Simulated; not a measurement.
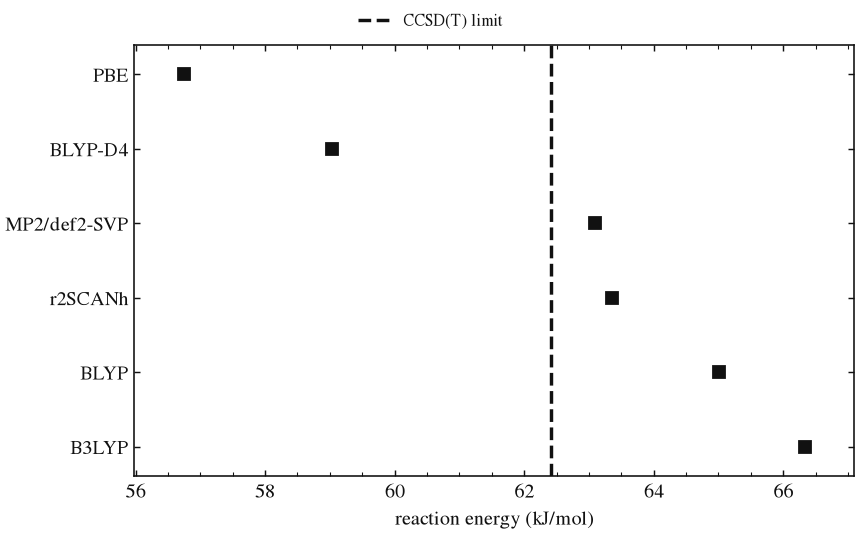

Electronic reaction energy of GeSiNH₅O ([NH2][Ge][O][SiH3]) [singlet] + C₂H₇N (CNC) → C₂H₉NSi (CN(C)[SiH3]) + GeNH₃O ([NH2][Ge][OH]) [singlet] (SMILES in brackets) at several levels (functionals in def2-TZVPP unless a basis is named), isolated molecules at PBE0-D4 triple-zeta geometries, minima by their frequencies, no zero-point or thermal terms. The line is frozen-core CCSD(T) at the basis limit (MP2 extrapolated from triple and quadruple zeta, plus CCSD(T) less MP2 in a smaller set). No dispersion term is added to PBE, r2SCANh, BLYP and B3LYP. The distance of MP2/def2-SVP to the limit includes basis error.

What do zero-point energy and temperature add?

Zero-point change −4.2 kJ/mol; at 298.15 K and 1 bar the CCSD(T) limit plus thermal terms gives an enthalpy of reaction of 58.1 and a free energy of 60.5 kJ/mol (harmonic PBE0-D4 modes, ideal gas).

Which level comes closest to the line (CCSD(T) limit), and which misses most?

Closest MP2/def2-SVP (63.1 kJ/mol), against 62.4 kJ/mol; farthest PBE (56.7 kJ/mol).

Caveats: no scalar relativity up to krypton; outer-core shells are correlated without core-valence functions, which makes the correlated values less sure; one conformer of each flexible molecule.
